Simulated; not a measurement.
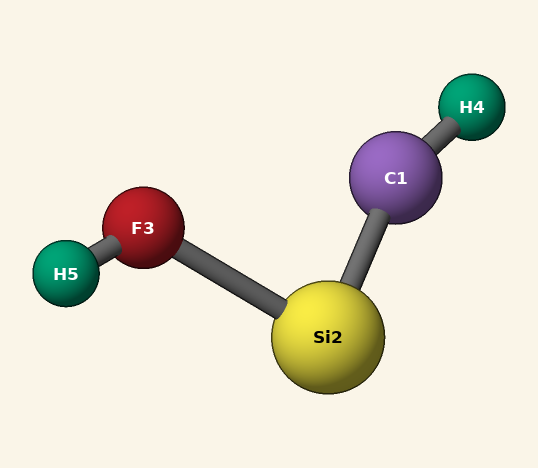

The questions are on Mulliken charges. Charge +1, singlet. The geometry was computed by an optimisation with PBE0-D4/def2-TZVP. No frequency run is at hand to confirm it as a minimum. Level of theory: RKS PBE0-D4/def2-TZVP.

Give the Mulliken charges atom by atom.

```json
{"atom": "C1", "value (e)": "−0.02"}
{"atom": "Si2", "value (e)": "0.50"}
{"atom": "F3", "value (e)": "−0.23"}
{"atom": "H4", "value (e)": "0.26"}
{"atom": "H5", "value (e)": "0.49"}
```

Mulliken values depend strongly on the basis set and can even reverse the polarity of a bond.

Cost: the PBE0-D4/def2-TZVP run behind this (5 atoms in its input) took 16 s on 2 threads of Arm Neoverse V2. The host was shared, so the time is rough. The program was a development build.
